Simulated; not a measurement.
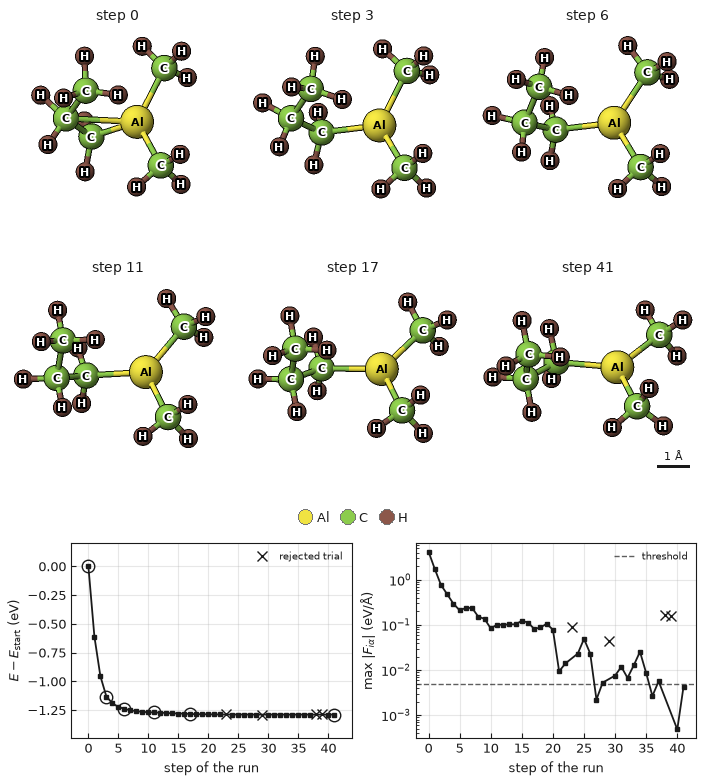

Frames of a relaxation of C5H13Al (started from a transition state, displaced along its imaginary mode), marked on the history of the run. Style: ball-and-stick. Shown at a tilt.

Level of theory: RKS PBE0-D4/def2-TZVP.

Input file:
```yaml
crystal:
  periodic: [false, false, false]
  atoms:
    - {symbol: Al, position_ang: [-0.684059, -0.032742, -0.274706]}
    - {symbol: C, position_ang: [1.408208, 0.580540, 0.720852]}
    - {symbol: C, position_ang: [-0.499168, 0.853093, -2.019616]}
    - {symbol: C, position_ang: [-1.786891, 0.601861, 1.220187]}
    - {symbol: C, position_ang: [-0.032646, -1.681995, -0.145361]}
    - {symbol: C, position_ang: [1.269189, -0.988995, 0.324892]}
    - {symbol: H, position_ang: [2.467071, 0.769048, 0.488315]}
    - {symbol: H, position_ang: [0.883297, 1.481051, 0.225581]}
    - {symbol: H, position_ang: [1.238585, 0.746164, 1.800795]}
    - {symbol: H, position_ang: [-1.355202, 0.479557, -2.593180]}
    - {symbol: H, position_ang: [-0.542399, 1.938892, -2.029414]}
    - {symbol: H, position_ang: [0.395853, 0.533961, -2.561861]}
    - {symbol: H, position_ang: [-1.812234, 1.670032, 1.414241]}
    - {symbol: H, position_ang: [-1.551409, 0.072679, 2.148896]}
    - {symbol: H, position_ang: [-2.797471, 0.284967, 0.935058]}
    - {symbol: H, position_ang: [-0.456651, -2.413139, 0.597524]}
    - {symbol: H, position_ang: [0.103927, -2.290864, -1.104876]}
    - {symbol: H, position_ang: [2.084643, -1.165962, -0.429400]}
    - {symbol: H, position_ang: [1.667356, -1.438048, 1.282173]}
basis:
  gaussian: {orbitals: def2-TZVP}
hamiltonian: {xc: pbe0, dispersion: d4}
relax: {f_tol: 0.005, max_steps: 200}
```

Run as
```bash
dft run in.yaml --threads 4 --pin off --events-out ev --progress --plain --max-ram 46080MiB --backend cuda --devices 0, --max-vram 37GiB
```

> Describe the path.

The atom that moves furthest after the best rigid fit is H16 (1.80 Å). By element the largest moves are H 1.80 Å, C 1.15 Å, Al 0.42 Å. Among the contacts that change: Al1–C2 2.397 → 3.428 Å, Al1–H8 2.236 → 2.997 Å, Al1–C6 2.256 → 2.979 Å, Al1–C5 1.778 → 1.969 Å. Among the angles between lasting bonds that change: Al1–C5–C6 85.1° → 116.3°, C6–C2–H8 127.6° → 111.2°, C2–C6–C5 125.3° → 112.4°. Among other motions, groups turn about Al1–C5 by about 70°, C5–C6 by about 55°, Al1–C3 by about 40°. After 37 accepted moves (41 points after the start) the energy has fallen by 1.288 eV. The largest force component goes from 4.2 to 0.0043 eV/Å. The line search rejected the trial steps at points 23, 29, 38, 39 of the run, counted from 0. The forces were under the threshold at step 27 (counted from 0), but the run went on from there. From step 0 to 3: H19 moves most (0.48 Å), energy −1.131 eV. From step 3 to 6: H19 moves most (0.45 Å), energy −0.108 eV. From step 6 to 11: H9 moves most (0.55 Å), energy −0.031 eV. From step 11 to 17: H7 moves most (0.45 Å), energy −0.013 eV. From step 17 to 41: H14 moves most (0.48 Å), energy −0.005 eV.

Timing: the PBE0-D4/def2-TZVP run behind this (19 atoms in its input) needed 55 s (wall time) on one NVIDIA H100 GPU, with 4 threads of AMD EPYC 7R13. The host and GPU were shared with other jobs. The program was a development build.
